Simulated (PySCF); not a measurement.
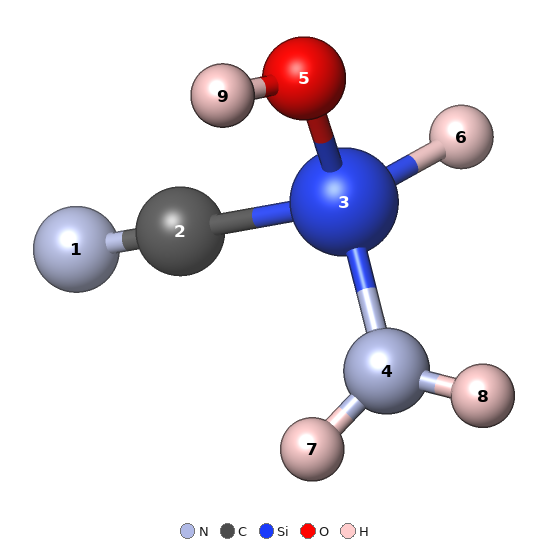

The computed structure is the end point of a PBE0-D3(BJ)/def2-SVP optimisation. No frequency run is at hand to confirm it as a minimum.

Which atoms are bonded, and how long are the bonds?

```
  bond  length (Å)   order
 N1–C2       1.160  triple
C2–Si3       1.869  single
Si3–N4       1.705  single
Si3–O5       1.655  single
Si3–H6       1.477  single
 N4–H7       1.012  single
 N4–H8       1.012  single
 O5–H9       0.962  single
```

Time and hardware: the PBE0-D3(BJ)/def2-SVP geometry optimisation behind this took 57 s of wall time on one thread of Arm Neoverse V2. Shared host.
